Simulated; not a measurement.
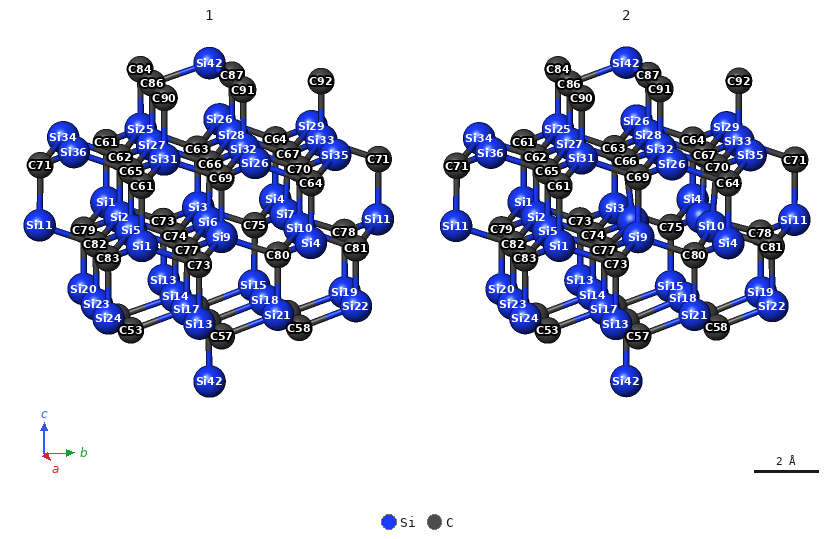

Two geometries of a defect cell of composition Si₄₈C₄₇ (cell charge −2), drawn at one scale. One is the start of a relaxation, the other its converged end. Style: ball-and-stick. Shown: the atoms within 5.8 Å of the atom that moves most (axes of the cell of the calculation (origin shifted)), from a free direction.

The calculation used an electronic-structure code, DFT, PBEsol, PAW, plane waves. (plane-wave cutoff 420 eV; k-point mesh 1 × 1 × 1; mesh shifted by (0.25, 0.25, 0.25); collinear spin; atoms relaxed in a fixed cell; force threshold 0.03 eV/Å; at most 80 steps)

Q: Which of the two is the end point?

A: Structure 2 is the relaxed one. After 6 accepted moves (8 points after the start) the energy has fallen by 2.165 eV per cell of the calculation. Largest force component: 2.3 eV/Å at the start, 0.021 eV/Å at the end. The line search rejected the trial steps at points 5, 7 of the run. The largest move is that of a Si atom, 0.23 Å roughly along [1 3 0]. Largest moves by element: Si 0.23 Å, C 0.10 Å. The cell doesn't change. Near-neighbour distances that change, for instance: Si–Si 3.107 → 2.689 Å, Si–Si 3.084 → 2.747 Å, C–Si 1.791 → 1.956 Å, C–Si 1.839 → 1.990 Å. Bond angles that change, for instance: C–Si–C 108.9° → 101.1°, Si–C–Si 107.5° → 115.0°, Si–C–Si 111.7° → 104.2°.

Limits of the set-up: the cell is charged, on a uniform background, and energies carry no finite-size correction.

Time and hardware: the PBEsol relaxation behind this (95 atoms in its input) took 27 s on one NVIDIA H100 GPU, with 4 threads of AMD EPYC 7R13. Launch command: `dft run in.yaml --threads 4 --pin off --max-ram 38950MiB --runs-dir r --events-out ev --progress --plain --backend cuda --devices 0, --max-vram 37GiB`. The host was shared, so the time is rough. The program was a development build.
